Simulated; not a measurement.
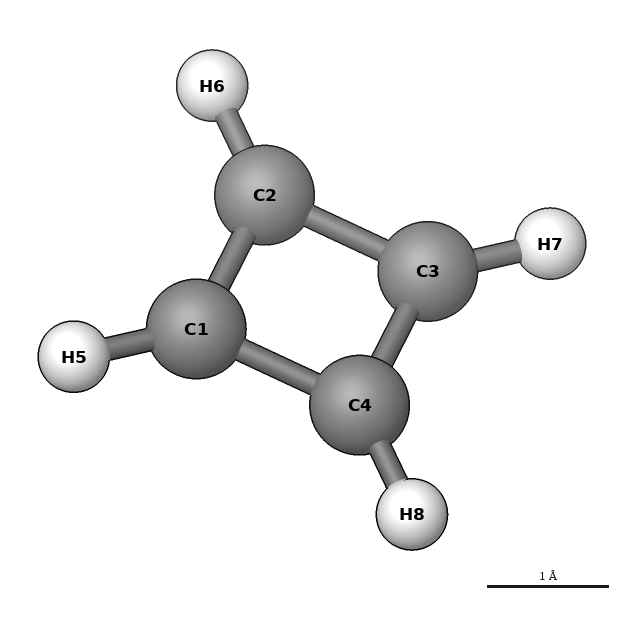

(Drawn from a calculation with the program.)

Atoms carry their numbers in the input. State: charge +1, doublet. Geometry: a fixed input geometry, not necessarily a minimum.

Q: What is the dihedral angle C4–C1–C2–C3?

A: 0° in size, that is syn (eclipsed).
